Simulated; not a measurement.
**Frequency calculation, with input and output: C2N2**

C2N2 (bisisocyanide), computed with HF/3-21G, RHF.

The geometry was optimised with HF/3-21G. Figures and captions count atoms from 1; the log counts them from 0 in places.

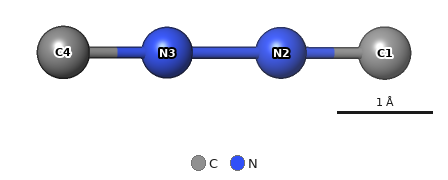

*The structure (ball-and-stick view, seen at a tilt; atoms are numbered from 1 in the order of the input).*

Bond lengths as drawn: C–N 1.17 Å and N–N 1.28 Å.

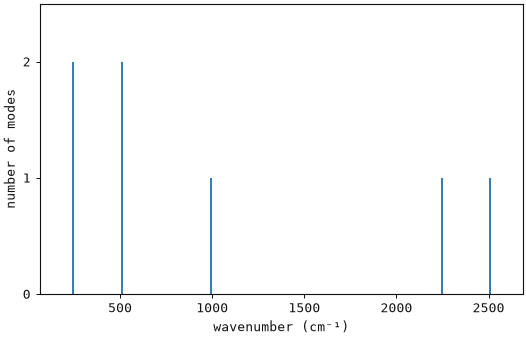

*Harmonic vibrational wavenumbers from the force constants; neighbouring modes closer than 10 cm⁻¹ are counted in one stick.*

7 modes from 244 to 2506 cm⁻¹, none imaginary.

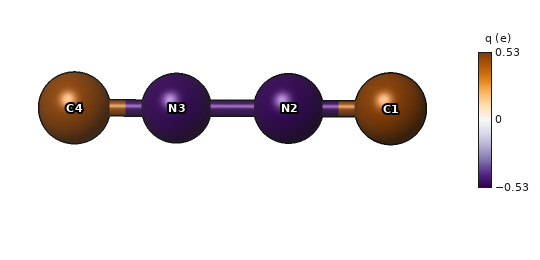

*Mulliken charges, as the colour of each atom (ball-and-stick view, seen on its broad side; atoms are numbered from 1 in the order of the input).*

By element: C +0.51 and N −0.51 e.

These pictures come from the run below.

## Input
```yaml
crystal:
  periodic: [false, false, false]
  atoms:
    - {symbol: C, position_ang: [-0.611121, 1.677588, 0.264955]}
    - {symbol: N, position_ang: [-0.216616, 0.594682, 0.093927]}
    - {symbol: "N", position_ang: [0.216638, -0.594684, -0.093921]}
    - {symbol: C, position_ang: [0.611098, -1.677596, -0.264971]}
basis:
  gaussian:
    orbitals: 3-21G.json
phonons:
  temperatures: {t_min: 298.15, t_max: 298.15, t_step: 1}
hamiltonian:
  xc: hf
```

Run as:
```bash
dft run in.yaml --threads 1 --pin off --max-ram 3480MiB --events-out events.jsonl --progress --plain --runs-dir runs
```

## The program's output
```
Functional definition: HF
  name "HF"
  exchange = exact_x
  correlation = 0
573 factors; integrals over basis functions are off by at most 1.5e-4 eV
mean field evaluation 1: about -4990.7017 eV, gradient 1.8e1 eV
mean field evaluation 2: about -4990.7100 eV, gradient 1.8e1 eV
mean field evaluation 4: about -4991.8161 eV, gradient 3.1e0 eV
mean field evaluation 8: about -4991.8633 eV, gradient 5.9e-3 eV
mean field -4991.86327371 eV, -183.4475917024 hartree, gradient 1.1e-5 eV, S^2 0.000000; 0 other end points of the search recorded, 0 dependent functions left out
the calculation of the forces begins
reference -4991.86327371 eV, -183.4475917024 hartree; 13, 13 occupied and 23, 23 virtual orbitals, 573 factors
these checks for a lower state are left out or cut short: stability, starts, cluster_reference, orbital_swaps, neighbouring_geometries, increment
573 factors; integrals over basis functions are off by at most 1.5e-4 eV
mean field evaluation 16: about -4991.8633 eV, gradient 4.2e-5 eV
mean field -4991.86326922 eV, -183.4475915373 hartree, gradient 2.6e-6 eV, S^2 0.000000; 0 other end points of the search recorded, 0 dependent functions left out
[... from here on the field's lines of each further geometry are left out, up to the last ...]
the calculation of the forces begins
reference -4991.86290148 eV, -183.4475780230 hartree; 13, 13 occupied and 23, 23 virtual orbitals, 573 factors
these checks for a lower state are left out or cut short: stability, starts, cluster_reference, orbital_swaps, neighbouring_geometries, increment
573 factors; integrals over basis functions are off by at most 1.5e-4 eV
mean field -4991.86290649 eV, -183.4475782073 hartree, gradient 2.6e-6 eV, S^2 0.000000; 0 other end points of the search recorded, 0 dependent functions left out
the calculation of the forces begins
reference -4991.86290649 eV, -183.4475782073 hartree; 13, 13 occupied and 23, 23 virtual orbitals, 573 factors
Total energy: -4991.86327371 eV, -183.4475917024 hartree
Atom 0 at    -0.611121     1.677588     0.264955 Å, force     0.000092    -0.000147    -0.000018 eV/Å
Atom 1 at    -0.216616     0.594682     0.093927 Å, force    -0.000199     0.000413     0.000078 eV/Å
Atom 2 at     0.216638    -0.594684    -0.093921 Å, force     0.000139    -0.000430    -0.000111 eV/Å
Atom 3 at     0.611098    -1.677596    -0.264971 Å, force    -0.000032     0.000164     0.000051 eV/Å
Dipole moment:     0.000001     0.000000     0.000000 e Å
Vibrations: 243.51 243.51 512.06 512.06 991.90 2245.16 2506.00 cm⁻¹, zero-point energy 0.449702 eV
```

## Summary

- outcome: converged
- total energy: −183.447592 hartree
- basis functions: 36
- largest force: 0.000 eV/Å
- zero-point energy: 0.016526 hartree
- dipole moment: 0.00 D
- wavenumbers, lowest and highest: 244 and 2506 cm⁻¹
- hardware: 1 thread of Arm Neoverse V1, 24 GiB of memory available, shared host
- wall time: 5.4 s
- peak memory: 0.082 GiB
